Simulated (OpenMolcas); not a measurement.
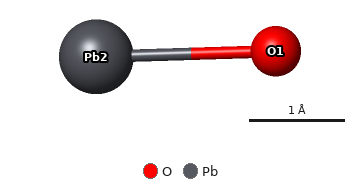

Fig. 1: The structure (ball-and-stick view, seen at a tilt; atoms are numbered from 1 in the order of the input). Sticks mark near contacts.

# Run report: PbO, single-point calculation

- system: PbO, SMILES [O][Pb]
- method: HF/def2-SVP, RHF (OpenMolcas 26.06)

What the program printed
```
--- Start Module: gateway ---

                                              &GATEWAY

                       available to each process: 1.9 GB of memory, 1 thread

++    Symmetry information:
      ---------------------

                    Character Table for C1

                             E
                    a        1  x, y, xy, Rz, z, xz, Ry, yz, Rx, I
--

++    Basis set information:
      ----------------------

      Basis set label: O.DEF2-SVP.........

      Electronic valence basis set:
      ------------------
      Associated Effective Charge   8.000000 au
      Associated Actual Charge      8.000000 au
      Nuclear Model: Point charge

      Shell  nPrim  nBasis  Cartesian Spherical Contaminant
         s       7       3        X
         p       4       2        X
         d       1       1                 X

      Basis set label: PB.DEF2-SVP....ECP.....

      Electronic valence basis set:
      ------------------
      Associated Effective Charge  22.000000 au
      Associated Actual Charge     82.000000 au
      Nuclear Model: Point charge

      Shell  nPrim  nBasis  Cartesian Spherical Contaminant
         s      10       4        X
         p       7       4        X
         d       6       2                 X

      Pseudo Potential specification:
      =======================================

      Number of Core Electrons:  60

      Potential  nTerms
           H       2
         s-H       4
         p-H       6
         d-H       6

      Effective Core Potential specification:
      =======================================
--

++    Molecular structure info:
      -------------------------

                    ************************************************
                    **** Cartesian Coordinates / bohr, angstrom ****
                    ************************************************

     Center  Label                x              y              z                     x              y              z
        1      O1               0.000000       0.000000       0.000000              0.000000       0.000000       0.000000
        2      PB2              0.000000       0.000000       3.631700              0.000000       0.000000       1.921813
--

            Nuclear Potential Energy             48.46214964 au

--- Stop Module: gateway /rc=_RC_ALL_IS_WELL_ ---

--- Start Module: seward ---

                                              &SEWARD

                       available to each process: 1.9 GB of memory, 1 thread

               SEWARD will generate:
                  Multipole Moment integrals up to order  2
                  Kinetic Energy integrals
                  Nuclear Attraction integrals (point charge)
                  One-Electron Hamiltonian integrals modified with ECP contributions
                  Velocity integrals
                  Pseudo Potential integrals
                  Orbital angular momentum around (  0.0000   0.0000   3.3723 )
                  Velocity quadrupole around (  0.0000   0.0000   3.3723 )
                  Two-Electron Repulsion integrals

                   Integrals are discarded if absolute value <: 1.00E-14
                   Integral cutoff threshold is set to       <: 1.00E-16

            Nuclear Potential Energy             48.46214964 au

      Basis set specifications :
      Symmetry species         a
      Basis functions           40

--- Stop Module: seward /rc=_RC_ALL_IS_WELL_ ---

--- Start Module: scf ---

                                                &SCF

                       available to each process: 1.9 GB of memory, 1 thread

++    Input section:
      --------------

      Header of the integral files:

      Cartesian coordinates in angstrom:
      -----------------------------------------------------
      No.  Label        X            Y            Z
      -----------------------------------------------------
       1   O1         0.00000000   0.00000000   0.00000000
       2   PB2        0.00000000   0.00000000   1.92181300
      -----------------------------------------------------
      Nuclear repulsion energy =   48.46214964
--

++    Orbital specifications:
      -----------------------

      Symmetry species               1
                                     a
      Frozen orbitals                0
      Occupied orbitals             15
      Secondary orbitals            25
      Deleted orbitals               0
      Total number of orbitals      40
      Number of basis functions     40
--

      Molecular charge                           0.000

++    Optimization specifications:
      ----------------------------

      SCF Algorithm: Conventional
      Minimized density differences are used
      Number of density matrices in core                 5
      Maximum number of NDDO SCF iterations            400
      Maximum number of HF SCF iterations              400
      Threshold for SCF energy change             1.00E-09
      Threshold for density matrix                1.00E-04
      Threshold for Fock matrix                   1.50E-04
      Threshold for linear dependence             1.00E-09
      Threshold at which DIIS is turned on        1.50E-01
      Maximum depth in the DIIS procedure                5
      Maximum depth in the BFGS Hessian update          30
      Threshold at which QNR/C2DIIS is turned on  7.50E-02
      Threshold for Norm(delta) (QNR/C2DIIS)      1.00E-03
      All orbitals punched on: SCFORB
--

      Input vectors read from INPORB
      Orbital file label: *Guess orbitals

++ Convergence information
                                   SCF        iterations: Energy and convergence statistics

Iter     Tot. SCF        One-elec.       Two-elec.     Energy      Max Dij or  Max Fij      DNorm      TNorm      AccCon     Time
         Energy          Energy          Energy        Change      Delta Norm                                                in Sec.
   1  -244.783816920  -514.309773293   221.063806732   0.00E+00    8.84E-01*   1.72E+01*    2.37E+01   9.67E+01   None         0.
   2  -263.580303521  -528.185369204   216.142916042  -1.88E+01*   7.39E-01*   6.23E-01*    6.52E+00   9.45E+01   EDIIS        0.
   3  -263.268109637  -544.857830581   233.127571302   3.12E-01*   2.82E-01*   2.88E-01*    5.03E+00   9.88E+01   EDIIS        0.
   4  -266.435243802  -538.196350445   223.298957001  -3.17E+00*   5.88E-01*   1.11E-01*    2.20E+00   9.68E+01   EDIIS        0.
   5  -266.142652471  -532.827000775   218.222198663   2.93E-01*   1.09E-01*   6.54E-02*    8.45E-01   9.55E+01   EDIIS        0.
   6  -266.552342941  -536.068189164   221.053696581  -4.10E-01*   3.36E-02*   1.75E-02*    3.47E-01   9.62E+01   c2DIIS       0.
   7  -266.566135170  -536.642644607   221.614359794  -1.38E-02*   2.21E-02*   4.93E-03*    8.02E-02   9.64E+01   QNRc2DIIS    0.
   8  -266.566417540  -536.778617493   221.750050312  -2.82E-04*   1.28E-02*   5.42E-03*    2.54E-02   9.64E+01   QNRc2DIIS    0.
   9  -266.566725698  -536.715064747   221.686189407  -3.08E-04*   6.85E-03*   1.75E-03*    1.09E-02   9.64E+01   QNRc2DIIS    0.
  10  -266.566771179  -536.708798196   221.679877376  -4.55E-05*   4.84E-03*   6.11E-04*    1.20E-02   9.64E+01   QNRc2DIIS    0.
  11  -266.566783869  -536.715813599   221.686880089  -1.27E-05*   2.76E-04    7.33E-05     2.66E-03   9.64E+01   QNRc2DIIS    0.
  12  -266.566783963  -536.715841539   221.686907935  -9.40E-08*   3.14E-05    1.10E-05     4.27E-04   9.64E+01   QNRc2DIIS    0.
  13  -266.566783964  -536.716056456   221.687122850  -1.80E-09*   6.41E-06    1.86E-06     1.29E-04   9.64E+01   QNRc2DIIS    0.
  14  -266.566783964  -536.716000878   221.687067271  -7.06E-11    9.37E-07    3.97E-07     2.09E-05   9.64E+01   QNRc2DIIS    0.

       Convergence after  14 Iterations
--

 *****************************************************************************************************************************
 *                                             SCF/KS-DFT Program, Final results                                             *
 *                                                       Final Results                                                       *
 *****************************************************************************************************************************

::    Total SCF energy                               -266.5667839644
      One-electron energy                            -536.7160008775
      Two-electron energy                             221.6870672714
      Nuclear repulsion energy                         48.4621496417
      Kinetic energy (interpolated)                   137.2132685088
      Virial theorem                                    1.9427187098
      Total spin, S(S+1)                                0.0000000000
      Total spin, S                                     0.0000000000
      Max non-diagonal density matrix element           0.0000008986
      Max non-diagonal Fock matrix element              0.0000000747

      All orbitals with orbital energies smaller than  E(LUMO)+0.5 are printed

++    Molecular orbitals:
      -------------------

      Title: SCF orbitals

      Molecular orbitals for symmetry species 1: a

          Orbital            1         2         3         4         5         6         7         8         9        10
          Energy          -20.4803   -6.1987   -3.8864   -3.8864   -3.8745   -1.1909   -1.1100   -1.1100   -1.0988   -1.0988
          Occ. No.          2.0000    2.0000    2.0000    2.0000    2.0000    2.0000    2.0000    2.0000    2.0000    2.0000

          Orbital           11        12        13        14        15        16        17        18        19        20
          Energy           -1.0344   -0.5897   -0.3748   -0.3748   -0.3625    0.0206    0.0206    0.1325    0.2923    0.3464
          Occ. No.          2.0000    2.0000    2.0000    2.0000    2.0000    0.0000    0.0000    0.0000    0.0000    0.0000

          Orbital           21        22        23        24
          Energy            0.3464    0.4488    0.4552    0.4552
          Occ. No.          0.0000    0.0000    0.0000    0.0000

--

++    Molecular charges:
      ------------------

      Mulliken charges per centre and basis function type
      ---------------------------------------------------

                O1      PB2
      1s       1.9918  0.0000
      2s       1.0843  0.0000
      2px      0.8880  0.0000
      2pz      0.8719  0.0000
      2py      0.8880  0.0000
      5s       0.0000  2.9912
      5px      0.0000  1.1260
      5pz      0.0000  1.1056
      5py      0.0000  1.1260
      6s       0.0000 -0.9459
      5d2+     0.0000  1.9508
      5d1+     0.0000  1.9528
      5d0      0.0000  1.9381
      5d1-     0.0000  1.9528
      5d2-     0.0000  1.9508
      6px      0.0000  0.8686
      6pz      0.0000  0.8997
      6py      0.0000  0.8686
      *s       0.8543  1.8344
      *px      0.7647  0.3055
      *pz      0.6867  0.6265
      *py      0.7647  0.3055
      *d2+     0.0000  0.0492
      *d1+     0.0017  0.0928
      *d0      0.0030  0.0583
      *d1-     0.0017  0.0928
      *d2-     0.0000  0.0492
      Total    8.8008 21.1992

      N-E     -0.8008  0.8008

      Total electronic charge=   30.000000

      Total            charge=   -0.000000
--

++    Molecular properties:
      ---------------------

      Charge (e):
                      =   -0.0000
      Dipole Moment (debye):
      Origin of the operator (angstrom)=    0.0000    0.0000    1.7846
                   X=  2.3279E-15               Y=  7.6486E-16               Z=  5.6354E+00           Total=  5.6354E+00
      Quadrupole Moment (debye*angstrom):
      Origin of the operator (angstrom)=    0.0000    0.0000    1.7846
                  XX= -2.9582E+01              XY= -4.6907E-15              XZ=  1.9089E-15              YY= -2.9582E+01
                  YZ=  1.1700E-15              ZZ= -4.4471E+01
      In traceless form (debye*angstrom)
                  XX=  7.4445E+00              XY= -7.0360E-15              XZ=  2.8633E-15              YY=  7.4445E+00
                  YZ=  1.7550E-15              ZZ= -1.4889E+01
--

--- Stop Module: scf /rc=_RC_ALL_IS_WELL_ ---

.##################.
.# Happy landing! #.
.##################.

    Timing: Wall=1.07 User=0.73 System=0.33
```

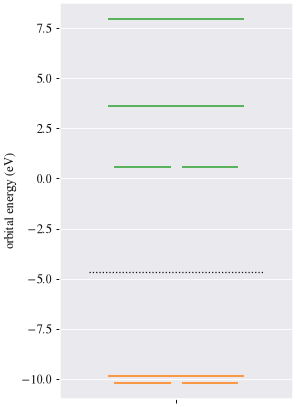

Fig. 2: Orbital energies near the frontier; the dotted line parts filled from empty levels, and levels within 0.02 eV of each other stand side by side. Highest filled −9.86 eV, lowest empty 0.56 eV, 10.42 eV apart.

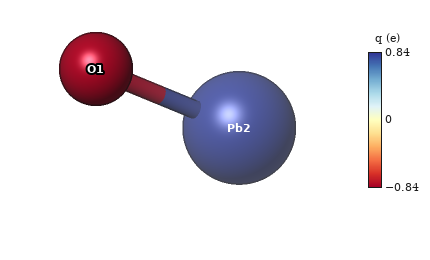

Fig. 3: Mulliken charges, as the colour of each atom (ball-and-stick view, seen at an oblique angle; atoms are numbered from 1 in the order of the input). By element: O −0.80 and Pb +0.80 e.

This output came from the following input.

Input
```
>>> EXPORT MOLCAS_PRINT=2

&GATEWAY
  Coord
  2
  bohr
  O      0.00000000     0.00000000     0.00000000
  Pb     0.00000000     0.00000000     3.63170023
  Basis=def2-SVP
  Group=NoSym

&SEWARD

&SCF
  PrOrbitals=1 1
```

Run as:
```bash
export MOLCAS_MEM=1860
pymolcas step1.input > step1.log
```

Results in brief

| quantity | value |
| --- | --- |
| outcome | converged |
| total energy | −266.566784 hartree |
| basis functions | 40 |
| HOMO | −9.86 eV |
| LUMO | 0.56 eV |
| dipole moment | 5.64 debye |
| hardware | 1 thread of Intel Xeon (Granite Rapids), 64 GiB of memory available, shared host |
| wall time | 1.2 s |
| peak memory | 0.37 GiB |
